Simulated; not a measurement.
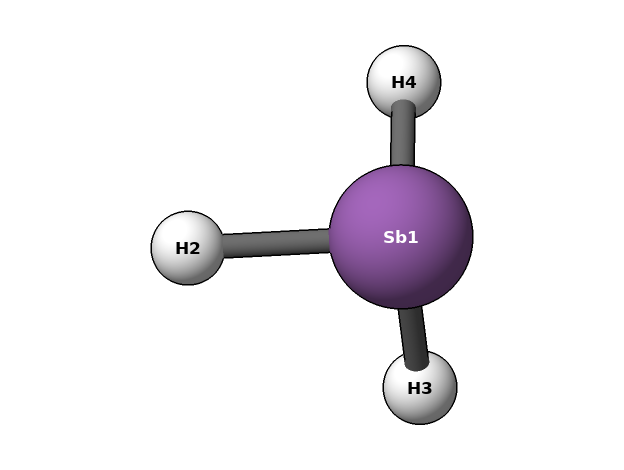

The questions are on Mulliken charges. The geometry was computed by an optimisation with PBE0-D4/def2-TZVP. No frequency run is at hand to confirm it as a minimum. Properties computed with RKS PBE0-D4/def2-TZVP, core potentials on Sb.

Give the Mulliken charges atom by atom.

| atom | value (e) |
| --- | --- |
| Sb1 | 0.01 |
| H2 | 0.00 |
| H3 | 0.00 |
| H4 | 0.00 |

Mulliken values depend strongly on the basis set and can even reverse the polarity of a bond.

Cost: the PBE0-D4/def2-TZVP relaxation behind this (4 atoms in its input) took 5.5 s on 4 threads of AMD EPYC 7R43. The host was shared, and the program was a development build.
